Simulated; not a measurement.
CGeOS (SMILES S=[C]1[O][Ge]1)

```xyz
4

C    -0.0580    0.2634   -0.3188
Ge   -1.2111   -0.0047    1.2539
O    -0.3094   -1.0211   -0.1224
S     0.8052    1.0610   -1.4246
```

Geometry: PBE0-D3(BJ)/pcseg-1.

Level of theory: isolated molecule in a Gaussian basis; Kohn-Sham density functional theory, functional PBE0.

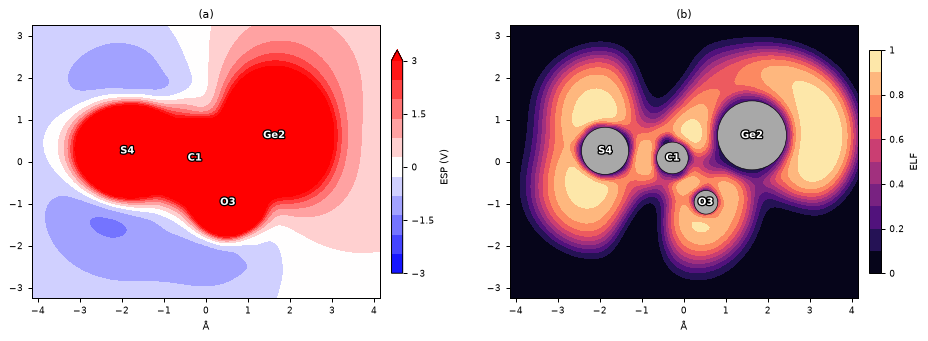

Figure 1. (a) molecular electrostatic potential; (b) ELF on the molecular plane. Grey discs cover the atomic cores in the ELF map.

**What do the fields say about this system?**

Atoms in the plane: C, Ge, O and S.
C–O (1.32 Å): the ELF peaks at about 0.85 between the atoms; a polar covalent bond.
C–S (1.61 Å): the ELF peaks at about 0.90 between the atoms; localised, covalent bonding.
Ge–O (1.93 Å): the ELF peaks at about 0.80 in the valence shell of O, 0.6 Å from its nucleus, and is about 0.30 at the midpoint.
C–Ge (1.97 Å): the ELF peaks at about 0.75 in the valence shell of C, 0.7 Å from its nucleus, and is about 0.45 at the midpoint.
The ELF also peaks beside O3 and S4, away from the bonds: lone-pair regions.
In this plane, outside the dense part of the molecule, the potential is most negative (−1.5 V) near S4.

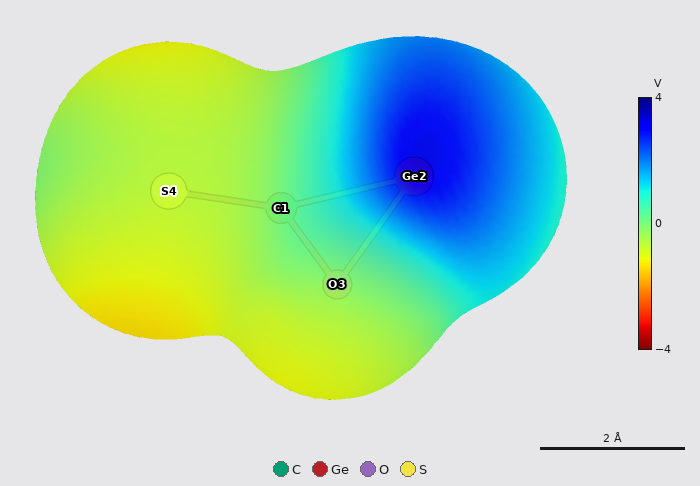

Figure 2. The molecular electrostatic potential painted on the density surface at 0.002 e/bohr³, seen at a tilt; the colour scale runs from red (negative) to blue (positive).

**Describe the electrostatic potential map.**

The most negative region (about −1.4 V) lies over S4, the most positive (about +3.2 V) over Ge2.

**What dipole moment does the calculation give?**

Its dipole moment is 4.61 D.

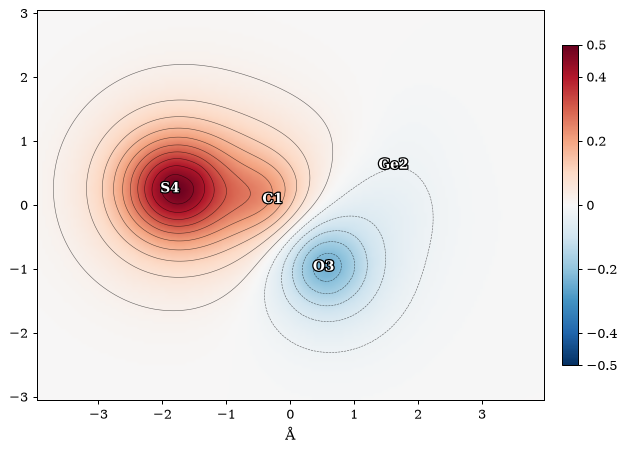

Figure 3. The HOMO−1 on a plane 0.8 Å above the molecular plane (values in Å⁻³ᐟ²; the overall sign is arbitrary).

**What is the character of this orbital?**

By Hirshfeld shares it lies mainly on S4 (about 65 %), C1 (about 15 %) and O3 (about 15 %); it changes sign across the molecular plane (π type); π-antibonding (a node) across C1–O3. Its energy is −7.65 eV.

The run behind this (4 atoms in its input) needed 6 s on one thread of Intel Xeon Platinum 8488C (Sapphire Rapids). The command was `dft run input.yaml --threads 1 --pin off --max-ram 2610MiB --events-out events.jsonl --progress --plain --runs-dir runs`. The host was shared, and the program was a development build.
